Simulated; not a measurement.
Geometry relaxation of MoHCl4F3 (part 2 of 2)

The same run, continued: MoHCl4F3; RHF/def2-SVP. The run did not end well. The input holds or restrains some coordinates. It belongs to a series of runs on one base structure; here: pulled along the bonds that form and break, towards end A.

Geometry of the input (Å):
```
Mo 0.0000  0.0000  0.0000
F  0.0000  0.0000  2.1200
Cl 2.3100  0.0000  0.0000
Cl 0.0000  2.3100  0.0000
F  -1.7700  0.0000  0.0000
F  0.0000  -1.7700  0.0000
Cl 0.0000  0.0000  -2.3100
Cl 1.7152  1.7868  0.8230
H  0.8537  0.8894  1.9810
```

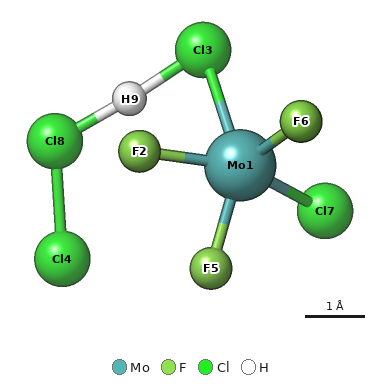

The geometry at step 14 of the log (ball-and-stick view, seen at a tilt; atoms are numbered from 1 in the order of the input).

## Output, continued
```
Unfinished report: {"positions_ang":[[-0.25309303182813214,-0.6533336946062202,0.16496915295302225],[-0.23282661569139634,0.44668773116915084,1.5854864064984358],[2.3172607558532543,-0.5108080253140551,0.8088959315329199],[-0.10120026704199447,3.270561855561939,0.3487811083567583],[-2.119351719891017,-0.5233736682529934,0.08744622685821965],[0.030907479564158166,-2.382927409307661,-0.2723443620551181],[0.10853157776626211,0.4487812974140681,-1.8394939524410028],[1.610356056909545,2.2885394726482025,0.8425348211671999],[1.7483157643593212,0.8320724406875689,0.8877246671295664]],"unchecked":["starts","cluster_reference","orbital_swaps","neighbouring_geometries","increment"],"mean_field":{"relativity":"none","state":{"energy":{"ev":-59962.87005978788,"hartree":-2203.594830404081},"converged":true,"gradient_ev":0.00001561200642786493,"stability":{"kind":"minimum","curvature_ev":3.152306554408807},"curvature_floor_ev":0.00030000000000000003,"spin_squared":-4.263256414560601e-14},"others":[],"fillings":{"estimated":0,"unestimated":0,"tried":0,"untried":0,"excluded_magnetic_sites":0},"n_dropped_functions":0,"n_trapped_functions":0,"passes":{"evaluations":5,"products":76},"factors":{"origin":"Cholesky decomposition","count":1525,"bound_ev":0.0009179620702810972},"gradient_stop_ev":0.00009,"reference_kind":"stationary","symmetry":{"irreps":["A"],"axes":[[0.9999129765999778,0.010280822972199963,-0.00826703731611573],[-0.01021426003538047,0.9999153980712469,0.008053917801249973],[0.008349138811961017,-0.007968775253070413,0.9999333930327882]],"occupied":[{"A":55},{"A":55}]},"held":{"pivots":1517,"left_out":0,"joined":8},"density_repulsion":{"missed_ev":0.000032702685731858774,"excess_ev":3.980410074968163e-8,"most_excess_ev":0.000297,"are_drawn_again":false,"n_first_factors":1525,"energy_change_ev":0.0,"n_dropped_ends":0}},"factors":{"origin":"Cholesky decomposition","count":1525,"bound_ev":0.0009179620702810972},"n_frozen":0,"n_occupied":[55,55],"n_virtual":[95,95],"reference":{"ev":-59962.87005978788,"hartree":-2203.594830404081},"total":{"ev":-59962.87005978788,"hartree":-2203.594830404081},"forces_ev_per_angstrom":[[-0.568407985858936,-1.5032856085787334,-0.9079528153710095],[-0.5986002037962043,0.4361841981629858,0.8838007319147095],[0.0320351786091775,-0.017333020798898147,0.04111976172888242],[0.1094935088589455,-0.12258145727022034,0.13508317847220913],[-0.09540058212435405,0.015089658484859993,-0.027176735333322148],[-0.0028207377945190333,-0.04010397774142168,-0.007094987434385495],[0.013372545126483202,0.007899998266146116,-0.0006796771896040933],[0.22614756455202129,4.329803521370996,-0.04576562754110784],[0.8841807124226673,-3.1056733119008,-0.07133382925507394]],"charge_distribution":{"dipole_moment_e_ang":[0.5576716680186846,0.7895838087437536,0.5307995955180083],"mulliken_charges_e":[1.630107782319584,-0.5194492366855847,-0.29647266125197547,0.13168600478640613,-0.5335000806903132,-0.48674769383131,-0.3396728048995534,0.062155319257982455,0.3518933709947233],"lowdin_charges_e":[-0.610754597225375,-0.10005658428876707,0.2716051618545947,0.17551090573579842,-0.14818214040677802,-0.07738710515550906,0.21227690813692135,0.3953076170771901,-0.1183201657281634]},"n_threads":4,"memory_gib":4.261363637633622,"seconds":{"hamiltonian":3.283016492,"orbitals":0.0,"second_order":0.0,"solver_start":0.0,"cycles":0.0,"cycle":0.0,"perturbative":0.0,"full_ci_increment":0.0,"forces":0.0}}
this run last wrote the structure of step 25 to [file]
Error: geometry relaxation did not converge after 25 steps: max|allowed force component| = 4.33e0 eV/Å without the restraints, 5.95e-1 eV/Å with the forces of `relax.restrain` added, the figure compared with `relax.f_tol` (threshold 1.5e-1). Raise `relax.max_steps` over both its present limit and 25, loosen `relax.f_tol`, or start from a geometry closer to equilibrium; or lower a very stiff `relax.restrain[].k`, which can take fewer steps but ends farther from `at`. Where this run's directory can be resumed (`checkpoint.write`), a resume goes on for up to `relax.max_steps` more
```

## Trajectory as extended XYZ (Å, eV, eV/Å), 12 of the 25 frames kept, from step=1 to step=25
```
9
Properties=species:S:1:pos:R:3:forces:R:3 step=1 energy=-59954.52380
Mo    0.0000    0.0000    0.0000   -3.5771  -3.7471  -3.1421
F     0.0000    0.0000    2.1200    3.5867   3.6598  -0.1835
Cl    2.3100    0.0000    0.0000    7.4737  -9.8634  -2.8969
Cl    0.0000    2.3100    0.0000   -5.3548   7.3956  -1.0212
F    -1.7700    0.0000    0.0000   -1.8119   1.1424   0.6633
F     0.0000   -1.7700    0.0000    0.8431  -3.6987   0.4601
Cl    0.0000    0.0000   -2.3100    0.1261   0.1086  -0.6254
Cl    1.7152    1.7868    0.8230    1.7078   8.1982   5.6816
H     0.8537    0.8894    1.9810   -2.9937  -3.1954   1.0641
9
Properties=species:S:1:pos:R:3:forces:R:3 step=3 energy=-59958.24271
Mo   -0.1572   -0.2017   -0.0007    2.7297   0.7434  -1.8671
F    -0.1501   -0.1557    1.9772    1.0403   1.3202   0.7015
Cl    2.3642   -0.1033   -0.0324    0.8222  -3.2548  -1.3289
Cl   -0.0067    2.3773    0.0082    1.2537   1.6885   0.6537
F    -1.8686    0.0282    0.0152   -3.8162   1.5738   0.3744
F     0.0168   -1.9014    0.0102    0.9231  -5.1181   0.3590
Cl   -0.0049   -0.0025   -2.3262   -0.3656  -0.0158  -0.9234
Cl    1.8333    2.0510    1.0598   -3.2896   2.7918   2.8487
H     1.0820    1.1242    1.9027    0.7023   0.2710  -0.8179
9
Properties=species:S:1:pos:R:3:forces:R:3 step=5 energy=-59960.68539
Mo   -0.1345   -0.4183   -0.0490    0.2333  -2.1190  -2.7695
F    -0.2117   -0.2130    1.8094    0.4552   1.0713   2.4681
Cl    2.3529   -0.2164   -0.0715   -0.5686  -0.1796  -0.0753
Cl    0.0486    2.4745    0.0021    0.8545   0.3965   0.6135
F    -1.8749    0.2158    0.0096    0.3329   0.5521  -0.2199
F     0.0505   -2.1887    0.0795    0.1214  -0.3896   0.0535
Cl   -0.1274   -0.0089   -2.4205   -0.3759   0.0956  -0.0781
Cl    1.7040    2.3281    1.2754   -1.0106   0.2837   0.6631
H     1.3015    1.2431    1.9790   -0.0424   0.2889  -0.6553
9
Properties=species:S:1:pos:R:3:forces:R:3 step=8 energy=-59961.16684
Mo   -0.0553   -0.5715   -0.0378   -1.1289  -2.1541  -3.2853
F    -0.2080   -0.1931    1.7731    0.5668   1.1333   2.6325
Cl    2.3274   -0.3237    0.0258    0.0992   0.0476   0.1470
Cl   -0.2067    2.8186    0.2537    0.0762   0.0254   0.2151
F    -1.6338    0.4330   -0.0744    0.3648  -0.1212  -0.0877
F     0.0052   -2.3587    0.1674   -0.0035   0.2347  -0.0466
Cl   -0.0841   -0.0537   -2.3969    0.0621  -0.0476   0.1297
Cl    1.5310    2.3655    1.2116    0.5333   0.6139   0.9008
H     1.4333    1.0996    1.6915   -0.5699   0.2680  -0.6056
9
Properties=species:S:1:pos:R:3:forces:R:3 step=10 energy=-59961.49650
Mo   -0.0738   -0.5914   -0.0224   -0.8516  -2.2311  -2.9095
F    -0.1872   -0.1598    1.7795    0.1812   0.9342   2.2597
Cl    2.3253   -0.3401    0.1742    0.0078   0.3308   0.4298
Cl   -0.3300    2.9357    0.4289    0.1782   0.0155   0.1866
F    -1.5849    0.4738   -0.1132    0.0369  -0.0176  -0.0353
F    -0.0401   -2.3722    0.1828   -0.0597   0.1481  -0.0457
Cl   -0.0003   -0.0995   -2.3754    0.0590  -0.0466   0.0472
Cl    1.4591    2.3759    1.2290    0.2897   1.4366   0.7298
H     1.5408    0.9937    1.3305    0.1586  -0.5699  -0.6627
9
Properties=species:S:1:pos:R:3:forces:R:3 step=12 energy=-59962.09223
Mo   -0.1095   -0.6286   -0.0343   -0.6476  -2.0007  -2.1305
F    -0.1116   -0.0197    1.7177   -0.4412   0.6030   1.8018
Cl    2.3171   -0.2388    0.3116    0.3375  -0.3046  -0.2417
Cl   -0.3846    2.9962    0.6205    0.1125   0.1276   0.0701
F    -1.5795    0.4773   -0.1774   -0.0357  -0.1412  -0.0055
F    -0.1256   -2.3964    0.2352   -0.0750   0.2361  -0.1810
Cl    0.0603   -0.1873   -2.3847    0.0126  -0.0914   0.1369
Cl    1.3684    2.2982    1.3554   -0.2695   3.5367   1.2972
H     1.6739    0.9152    0.9700    1.0063  -1.9655  -0.7474
9
Properties=species:S:1:pos:R:3:forces:R:3 step=14 energy=-59962.15065
Mo   -0.0985   -0.6483   -0.0221   -0.2546  -2.3111  -2.6087
F    -0.1036    0.0758    1.6705   -0.5029   0.6047   2.0191
Cl    2.3813   -0.2183    0.2236   -0.3313   0.3368   0.2605
Cl   -0.3492    3.1058    0.6683    0.0797  -0.1154  -0.0466
F    -1.5950    0.4075   -0.1888   -0.2929   0.2461   0.1465
F    -0.1952   -2.4076    0.2033    0.0031  -0.1149  -0.0556
Cl    0.0708   -0.2974   -2.3677    0.0272   0.0064  -0.0129
Cl    1.2906    2.2542    1.4956    0.0964   3.1152   1.4246
H     1.7076    0.9446    0.9314    1.1753  -1.7678  -1.1269
9
Properties=species:S:1:pos:R:3:forces:R:3 step=16 energy=-59962.16988
Mo   -0.1100   -0.6721    0.0219   -0.7874  -2.0901  -2.0774
F    -0.0513    0.0554    1.7051   -0.4003   0.3671   1.5547
Cl    2.3656   -0.1764    0.3088    0.0899  -0.1596  -0.0021
Cl   -0.1911    3.0264    0.3173    0.4028  -0.1602   0.2297
F    -1.6827    0.3313    0.0362   -0.1157  -0.1450   0.0655
F    -0.2209   -2.4588   -0.0265    0.0739   0.2376  -0.0957
Cl    0.0492   -0.1668   -2.2824    0.0158   0.0853   0.1054
Cl    1.2380    2.2522    1.5600   -0.5816   3.6700   1.3029
H     1.7122    1.0249    0.9736    1.3027  -1.8050  -1.0831
9
Properties=species:S:1:pos:R:3:forces:R:3 step=18 energy=-59962.42488
Mo   -0.1832   -0.6306    0.0617   -1.3821  -1.3417  -1.2824
F    -0.0630    0.1065    1.7179   -0.4789   0.1542   0.9250
Cl    2.3618   -0.2664    0.4594    0.1395  -0.0003   0.1281
Cl   -0.0280    2.9892    0.0506    0.4074  -0.2078   0.4230
F    -1.9277    0.1030    0.2226    0.3961  -0.5588  -0.1085
F    -0.0792   -2.4231   -0.2321    0.0301   0.4227  -0.0749
Cl    0.0253    0.0453   -2.1751    0.0210   0.0548   0.2688
Cl    1.2516    2.2889    1.4960   -0.6586   3.7619   0.8579
H     1.7513    1.0033    1.0130    1.5255  -2.2851  -1.1369
9
Properties=species:S:1:pos:R:3:forces:R:3 step=21 energy=-59962.81599
Mo   -0.2605   -0.5958    0.1313   -1.1304  -1.8741  -1.0711
F    -0.1953    0.3459    1.6688   -0.7120   0.1955   0.6938
Cl    2.3189   -0.4420    0.6438   -0.0111   0.1531   0.1113
Cl    0.0495    3.1792    0.0937    0.0469  -0.0747   0.1192
F    -2.1484   -0.4159    0.1971    0.6357  -0.0609  -0.0491
F     0.0827   -2.3311   -0.3179   -0.1606   0.3101   0.1174
Cl    0.0202    0.2855   -1.9964   -0.0208   0.1322   0.1383
Cl    1.4767    2.3080    1.2402    0.0561   4.0002   0.8177
H     1.7651    0.8824    0.9533    1.2963  -2.7812  -0.8777
9
Properties=species:S:1:pos:R:3:forces:R:3 step=23 energy=-59962.91341
Mo   -0.2443   -0.6672    0.1728   -0.9410  -1.3376  -0.8551
F    -0.2341    0.4559    1.5856   -0.5963   0.1320   0.6420
Cl    2.3233   -0.5334    0.7877   -0.0993   0.3171   0.0241
Cl   -0.0827    3.3108    0.2682    0.5452  -0.4247   0.3194
F    -2.1218   -0.5405    0.1028    0.2119  -0.0338  -0.0246
F     0.0380   -2.3966   -0.2821   -0.0244   0.1333   0.0597
Cl    0.0876    0.4700   -1.8247    0.0300  -0.0798   0.0999
Cl    1.5877    2.2944    0.9369   -0.1281   4.2101   0.0193
H     1.7552    0.8229    0.8667    1.0020  -2.9167  -0.2848
9
Properties=species:S:1:pos:R:3:forces:R:3 step=25 energy=-59962.87006
Mo   -0.2531   -0.6533    0.1650   -0.5684  -1.5033  -0.9080
F    -0.2328    0.4467    1.5855   -0.5986   0.4362   0.8838
Cl    2.3173   -0.5108    0.8089    0.0320  -0.0173   0.0411
Cl   -0.1012    3.2706    0.3488    0.1095  -0.1226   0.1351
F    -2.1194   -0.5234    0.0874   -0.0954   0.0151  -0.0272
F     0.0309   -2.3829   -0.2723   -0.0028  -0.0401  -0.0071
Cl    0.1085    0.4488   -1.8395    0.0134   0.0079  -0.0007
Cl    1.6104    2.2885    0.8425    0.2261   4.3298  -0.0458
H     1.7483    0.8321    0.8877    0.8842  -3.1057  -0.0713
```

## What the run reported

- outcome: not converged
- wall time: 1.7 min (CPU time 6.3 min)
- peak memory: 0.61 GiB

## What went wrong

The run did not converge: “geometry relaxation did not converge after 25 steps: max|allowed force component| = 4.33e0 eV/Å without the restraints, 5.95e-1 eV/Å with the forces of `relax.restrain` added, the figure compared with `relax.f_tol` (threshold 1.5e-1). Raise `relax.max_steps` over both its present limit and 25, loosen `relax.f_tol`, or start from a geometry closer to equilibrium …” Its last values aren't those of a finished run.

Hardware: 4 threads of Arm Neoverse V1. The host was shared, and the program was a development build.
